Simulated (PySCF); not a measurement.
C3H8BNO: core-level calculation

- system: C3H8BNO
- method: delta-SCF UKS B3LYP, pcX-2 on the ionised atom, pcseg-1 elsewhere, spin-free X2C (PySCF 2.14.0)

Figures and captions count atoms from 1; the log counts them from 0 in places.

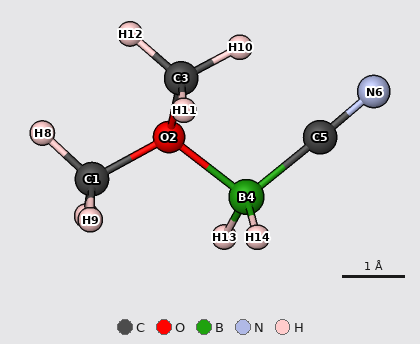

The structure (ball-and-stick view, seen at a tilt; atoms are numbered from 1 in the order of the input). Bond lengths as drawn: B–C 1.57 Å, B–H 1.21 to 1.22 Å, B–O 1.62 Å, C–H 1.09 to 1.10 Å, C–N 1.16 Å and C–O 1.42 to 1.43 Å.

### The input
```
{"job": {"kind": "xps", "xc": "B3LYP"}, "charge": 0, "multiplicity": 1}
C     -1.124752    -0.678313    -0.201474
O     -0.004740     0.191855    -0.337296
C     -0.224090     1.504751     0.183634
B      1.405388    -0.497170     0.054482
C      2.503432     0.507822    -0.444142
N      3.291491     1.280455    -0.803470
H     -0.882385    -1.597602    -0.744603
H     -2.003463    -0.190490    -0.644542
H     -1.302084    -0.904878     0.861783
H      0.671636     2.092381    -0.045861
H     -0.377763     1.455074     1.273080
H     -1.102588     1.934669    -0.316142
H      1.404054    -1.547256    -0.554628
H      1.384938    -0.618027     1.269100
```

The first line tells a small driver script what to run in PySCF; the rest is the geometry in Å.

Machine: 1 CPU thread, shared host.

Command:
```bash
OMP_NUM_THREADS=1 python <driver script> task.json out
```

### The program's output
```
ground state, core basis on atom 0 (C), 155 functions
  cycle   1  E = -274.00252021  |g| = 3.90e-01
  cycle   2  E = -273.94268193  |g| = 6.72e-01
  cycle   3  E = -274.03456283  |g| = 1.67e-01
  cycle   4  E = -274.04041273  |g| = 6.22e-02
  cycle   5  E = -274.04115215  |g| = 1.58e-02
  cycle   6  E = -274.04120257  |g| = 2.05e-03
  cycle   7  E = -274.04120350  |g| = 3.43e-04
  E(ground) = -274.04093665 Eh
hole in C 1s of atom 0
  cycle   1  E = -262.70187400  |g| = 1.50e+00
  cycle   2  E = -260.03233562  |g| = 2.45e+00
  cycle   3  E = -262.85117826  |g| = 9.24e-01
[... 62 cycles left out ...]
  cycle   2  E = -257.44196723  |g| = 2.26e+00
  cycle   3  E = -259.04852564  |g| = 5.94e-01
  cycle   4  E = -259.15122493  |g| = 3.23e-01
  cycle   5  E = -259.19136049  |g| = 8.15e-02
  cycle   6  E = -259.19511951  |g| = 1.50e-02
  cycle   7  E = -259.19524267  |g| = 6.97e-03
  cycle   8  E = -259.19527843  |g| = 3.89e-03
  cycle   9  E = -259.19529523  |g| = 1.56e-03
  cycle  10  E = -259.19530132  |g| = 7.66e-04
  cycle  11  E = -259.19530217  |g| = 2.05e-04
  E(ion) = -259.19501639 Eh   <S^2> = 0.7755   hole on atom = 1.000   binding energy = 404.311 eV
```

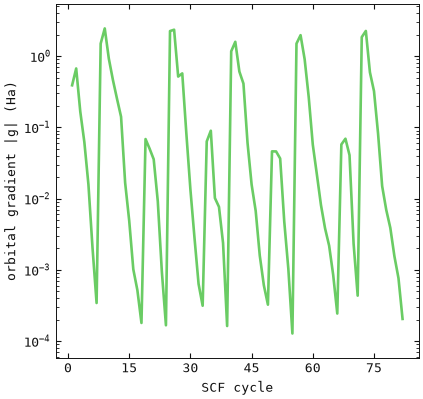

Convergence of the self-consistent field: orbital gradient |g| against the SCF cycle. All cycles printed in the log are drawn one after another.

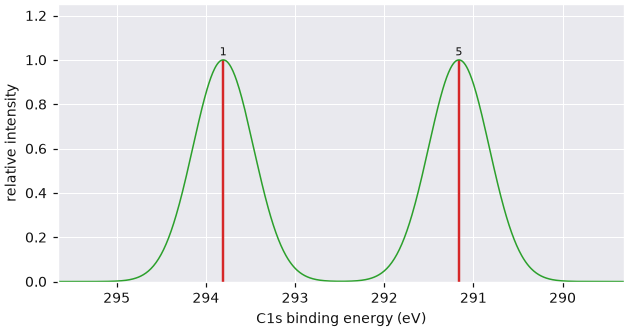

C1s binding energies by ΔSCF of the atoms computed, labelled by atom number, with a Gaussian envelope of 0.8 eV full width. They run from 291.16 eV (atom 5) to 293.81 eV (atom 1).

### Summary

| quantity | value |
| --- | --- |
| outcome | converged |
| wall time | 50 s |
| peak memory | 0.61 GiB |

Hardware: one thread of Arm Neoverse V1. The machine was shared with other jobs.
